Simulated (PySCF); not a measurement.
**NMR shielding calculation of C7H24OSi5**

- system: C7H24OSi5, SMILES CO[Si@@H]1[Si@@H](C)[Si@H](C)[Si](C)(C)[Si]1(C)C
- method: GIAO PBE0/6-31G* NMR shielding, non-relativistic, gas phase (PySCF 2.14.0)

The geometry comes from this level: GFN2-xTB. Figures and captions count atoms from 1; the log counts them from 0 in places.

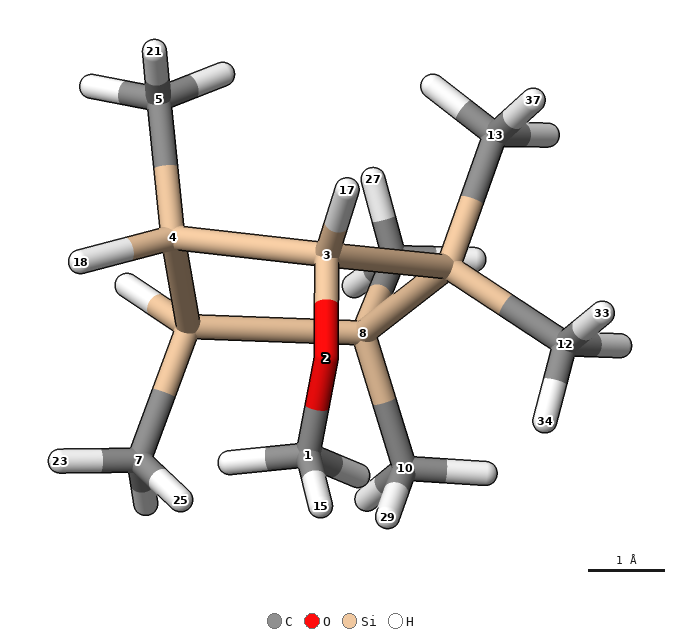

**Figure 1.** The input geometry (stick view, seen at a tilt; atoms are numbered from 1 in the order of the input).

**Input**
```
{"job": {"xc": "PBE0", "basis": "6-31G*", "kind": "nmr", "pop": false}, "charge": 0, "multiplicity": 1}
C      1.890428     1.047064    -2.492134
O      1.904245     2.010026    -1.500432
Si     1.328900     1.878540     0.033891
Si     2.310904     0.033075     1.113895
C      2.134905     0.314166     2.991083
Si     0.983785    -1.851909     0.590840
C      1.697696    -2.744434    -0.940972
Si    -1.173312    -1.005197     0.061562
C     -2.463883    -1.571782     1.358467
C     -1.777873    -1.692294    -1.624813
Si    -0.986606     1.381476    -0.003757
C     -1.941918     2.149726    -1.481874
C     -1.784854     2.105951     1.577570
H      2.531661     0.201939    -2.221230
H      2.264649     1.493742    -3.414711
H      0.876280     0.671243    -2.665094
H      1.760522     3.230880     0.407066
H      3.762648    -0.175893     0.899042
H      2.505589    -0.533854     3.556968
H      1.091792     0.453809     3.259892
H      2.677400     1.192931     3.324717
H      0.978886    -2.897157     1.638913
H      2.714121    -3.086878    -0.772759
H      1.103101    -3.610391    -1.214453
H      1.716114    -2.081344    -1.801010
H     -3.456323    -1.190823     1.134876
H     -2.191039    -1.210605     2.345119
H     -2.534160    -2.654170     1.415572
H     -1.077341    -1.437362    -2.414748
H     -1.867692    -2.774649    -1.609204
H     -2.746319    -1.288475    -1.905902
H     -3.004005     1.920290    -1.445291
H     -1.840620     3.231919    -1.501078
H     -1.559200     1.773212    -2.426405
H     -1.292095     1.718386     2.463984
H     -2.836189     1.846467     1.650113
H     -1.712116     3.188793     1.613227
```

The first line tells a small driver script what to run in PySCF; the rest is the geometry in Å.

Machine: 1 CPU thread, shared host.

Launch command:
```bash
OMP_NUM_THREADS=1 python <driver script> task.json out
```

**Log**
```
coarse grid: 31688 points
cycle   1  E = -1802.7951749137  dE =  7.371e-01  |g| = 9.484e-01  |ddm| = 5.189e+00
cycle   2  E = -1802.5817868169  dE =  2.134e-01  |g| = 1.366e+00  |ddm| = 2.682e+00
cycle   3  E = -1802.9977128619  dE = -4.159e-01  |g| = 1.976e-01  |ddm| = 1.977e+00
cycle   4  E = -1803.0059672910  dE = -8.254e-03  |g| = 4.321e-02  |ddm| = 2.677e-01
cycle   5  E = -1803.0063886686  dE = -4.214e-04  |g| = 1.360e-02  |ddm| = 6.841e-02
cycle   6  E = -1803.0064509628  dE = -6.229e-05  |g| = 2.771e-03  |ddm| = 2.790e-02
cycle   7  E = -1803.0064535070  dE = -2.544e-06  |g| = 4.363e-04  |ddm| = 5.410e-03
final grid: 278224 points
cycle   8  E = -1802.8516210435  dE = -4.651e-05  |g| = 1.289e-02  |ddm| = 4.138e-02
cycle   9  E = -1802.8515992085  dE =  2.183e-05  |g| = 1.627e-02  |ddm| = 2.602e-02
cycle  10  E = -1802.8516627406  dE = -6.353e-05  |g| = 1.614e-03  |ddm| = 1.607e-02
cycle  11  E = -1802.8516633206  dE = -5.800e-07  |g| = 2.008e-04  |ddm| = 2.295e-03
cycle  12  E = -1802.8516633265  dE = -5.862e-09  |g| = 1.178e-04  |ddm| = 4.303e-04
cycle  13  E = -1802.8516633309  dE = -4.433e-09  |g| = 2.112e-05  |ddm| = 2.152e-04
cycle  14  E = -1802.8516633310  dE = -1.305e-10  |g| = 4.022e-06  |ddm| = 3.884e-05
```

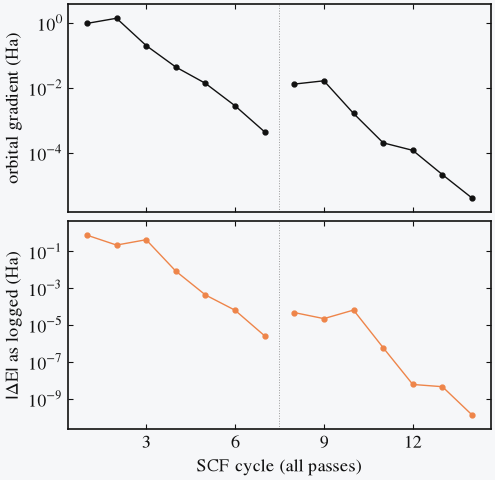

**Figure 2.** Convergence of the self-consistent field: orbital gradient and size of the energy change against the SCF cycle. The dotted line marks the change from a coarse to the final integration grid. The first 7 cycles use a coarse grid, the final grid takes over at cycle 8, and the field converges after 14 cycles in all.

```
converged SCF energy = -1802.8516633310

GIAO shielding tensors (ppm)
atom      isotropic    diamagn.    paramagn.     s11        s22        s33       span
  0 C      144.132     250.944    -106.812    121.025    122.428    188.944     67.919
  1 O      347.178     384.775     -37.596    285.602    374.928    381.005     95.403
  2 Si     383.763     881.791    -498.028    305.223    370.595    475.471    170.248
  3 Si     475.628     884.518    -408.890    463.660    478.033    485.191     21.531
  4 C      205.006     251.514     -46.508    198.595    206.017    210.406     11.811
  5 Si     466.298     885.478    -419.180    438.162    469.713    491.020     52.859
  6 C      202.294     251.698     -49.404    197.168    204.132    205.582      8.413
  7 Si     446.190     883.227    -437.038    431.825    434.449    472.294     40.469
  8 C      197.876     251.655     -53.780    195.250    198.421    199.957      4.707
  9 C      199.262     252.669     -53.407    197.893    198.539    201.354      3.462
 10 Si     451.418     883.084    -431.667    430.547    446.102    477.604     47.057
 11 C      198.677     251.603     -52.926    195.477    198.894    201.660      6.183
 12 C      200.299     252.138     -51.840    196.588    199.246    205.061      8.473
 13 H       29.055      32.733      -3.679     25.203     28.638     33.323      8.121
 14 H       28.530      30.389      -1.860     23.878     26.501     35.210     11.333
 15 H       29.198      34.466      -5.268     25.679     29.160     32.754      7.075
 16 H       26.160      31.401      -5.242     22.393     25.389     30.697      8.303
 17 H       27.951      31.898      -3.948     24.164     25.970     33.718      9.554
 18 H       32.197      30.511       1.686     26.813     29.665     40.111     13.298
 19 H       32.858      33.136      -0.278     27.252     32.906     38.417     11.165
 20 H       32.325      30.299       2.026     26.970     29.120     40.884     13.914
 21 H       28.200      32.835      -4.635     25.173     26.030     33.396      8.223
 22 H       32.050      30.774       1.276     26.581     29.178     40.392     13.810
 23 H       32.167      31.498       0.669     26.734     30.172     39.594     12.860
 24 H       32.433      33.652      -1.219     27.772     31.667     37.859     10.087
 25 H       32.129      31.769       0.360     27.402     29.849     39.135     11.733
 26 H       32.390      32.759      -0.370     27.767     30.963     38.439     10.672
 27 H       32.046      31.203       0.843     27.175     29.632     39.330     12.155
 28 H       32.267      33.751      -1.484     28.041     30.760     38.000      9.960
 29 H       32.079      31.957       0.122     27.431     29.488     39.317     11.886
 30 H       32.066      32.317      -0.251     27.175     30.013     39.009     11.835
 31 H       32.046      31.668       0.378     27.421     29.945     38.771     11.350
 32 H       31.832      30.769       1.063     26.958     28.974     39.564     12.605
 33 H       32.121      32.571      -0.451     27.309     30.975     38.078     10.769
 34 H       32.702      33.132      -0.430     27.671     31.691     38.744     11.073
 35 H       32.229      31.977       0.252     27.385     30.484     38.819     11.434
 36 H       32.188      31.145       1.043     27.408     29.142     40.015     12.607
```

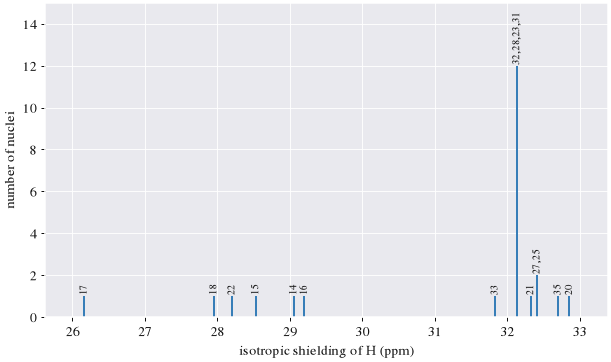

**Figure 3.** Isotropic shieldings of the hydrogen nuclei in this fixed geometry, labelled by atom number; shielding grows to the right, so chemical shift grows to the left. The least shielded is H17 (26.2 ppm), the most shielded H20 (32.9 ppm).

**Key numbers**

| quantity | value |
| --- | --- |
| outcome | converged |
| total energy | −1802.851663 hartree |
| HOMO | −6.32 eV |
| LUMO | −0.90 eV |
| dipole moment | 1.84 D |
| isotropic shielding, C | 144.1 to 205.0 ppm |
| isotropic shielding, O | 347.2 ppm |
| isotropic shielding, Si | 383.8 to 475.6 ppm |
| isotropic shielding, H | 26.2 to 32.9 ppm |
| wall time | 1.8 min |
| peak memory | 1.5 GiB |

Hardware: one thread of Arm Neoverse V1. The machine was shared with other jobs.
